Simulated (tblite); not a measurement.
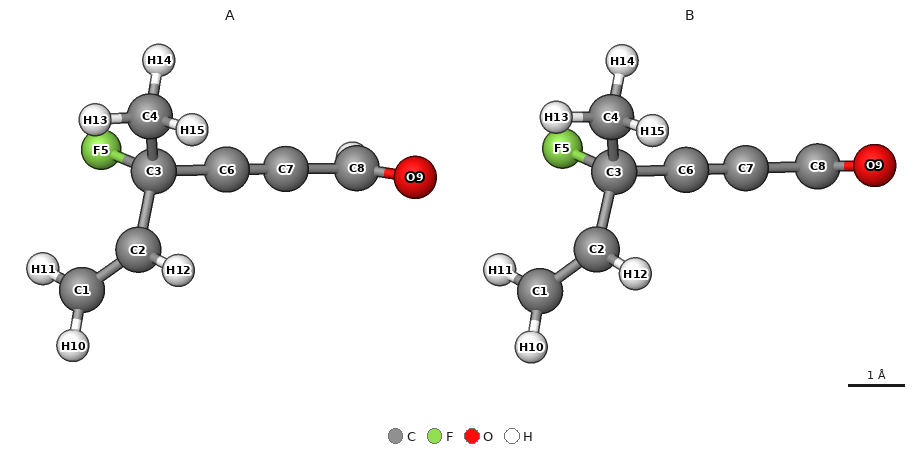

Two geometries of C₇H₇FO, drawn at one scale. One is the start of a relaxation, the other its converged end. A ball-and-stick model, seen at a tilt.

Method: GFN2-xTB geometry optimisation, gas phase (tblite). 

### Which of the two is the end point?

Structure A is the relaxed one. Over 54 geometry steps the energy falls by 2.64 kcal/mol. The largest move after the best rigid fit is that of the O atom, 0.22 Å. By element the largest moves are O 0.22 Å, H 0.17 Å, C 0.05 Å, F 0.05 Å. Near-neighbour distances that change, for instance: C–F 1.366 → 1.393 Å, C–H 1.101 → 1.081 Å, C–C 1.445 → 1.427 Å, C–H 1.091 → 1.108 Å. Among the angles between lasting bonds that change: C–C–H 117.7° → 122.4°, C–C–O 121.1° → 125.6°, C–C–H 115.2° → 112.1°.

The GFN2-xTB geometry optimisation behind this (16 atoms in its input) took 0.5 s of wall time on one thread of Arm Neoverse N1, with a peak memory of 0.18 GiB. The host was shared with other jobs, which can slow a run.
